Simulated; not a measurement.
**Nb: geometry relaxation**

Nb (P6₃/mmc, 2 atoms in the cell), set up with DFT, LDA, plane waves, PAW.

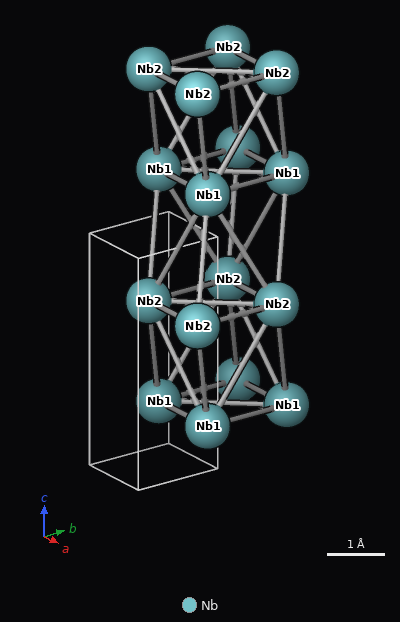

Fig. 1: The structure as given in the input (ball-and-stick view of the cell of the calculation, repeated 2 × 2 × 2, seen slightly off an axis; atoms are numbered from 1 in the order of the input). An atom can appear more than once, as a periodic image.

The input
```yaml
crystal:
  lattice:
    - [2.302972305, 0.0, 0.0]
    - [-1.1514861525, 1.9944325204, 0.0]
    - [0.0, 0.0, 4.2240329543]
  atoms:
    - { symbol: Nb, position: [0.3333333333, 0.6666666667, 0.25] }
    - { symbol: Nb, position: [0.6666666667, 0.3333333333, 0.75] }
kpoints:
  mp_grid: { grid: [15, 15, 8] }
scf:
  occupations: { method: fermi_dirac, width: 0.05 }
  max_iter: 80
hamiltonian:
  xc: lda
  pseudopotentials: { kind: paw }
output:
  forces: true
  stress: true
relax:
  f_tol: 0.005
  max_steps: 30
  Cell: { stress_tol: 0.43, fix: [volume] }
```

Run on 1 thread of Arm Neoverse V1, 112 GiB of memory available, shared host.

Command:
```bash
dft run input.yaml --threads 1 --pin off --max-ram 2048MiB --backend cpu --events-out ev --progress --plain --runs-dir out
```

The program's output
```
Error: YAML parse error: error: line 23 column 3: unknown field `Cell`, expected one of f_tol, exx_force_gate, max_steps, escape_saddle, max_displacement, constraints, restrain, density_extrapolation, adjacent_minimum, cell, random_displacement
  --> <input>:23:3
   |
21 |   f_tol: 0.005
22 |   max_steps: 30
23 |   Cell: { stress_tol: 0.43, fix: [volume] }
   |   ^ unknown field `Cell`, expected one of f_tol, exx_force_gate, max_steps, escape_saddle, max_displacement, constraints, restrain, density_extrapolation, adjacent_minimum, cell, random_displacement
```

Outcome

- outcome: refused by the program
- space group (tolerance 0.01 Å): P6₃/mmc (194)

A setting was made wrong on purpose: a misspelt key (`relax.cell`). The program refused the input: “YAML parse error: error: line 23 column 3: unknown field `Cell`, expected one of f_tol, exx_force_gate, max_steps, escape_saddle, max_displacement, constraints, restrain, density_extrapolation, adjacent_minimum, cell, random_displacement --> <input>:23:3 | 21 | f_tol: 0.005 22 | max_steps: 30 23 | Cell: { stress_tol: …”

The run behind this (2 atoms in its input) lasted 0.02 s of wall time on one thread of Arm Neoverse V1. The machine was shared with other jobs. The program was a development build.
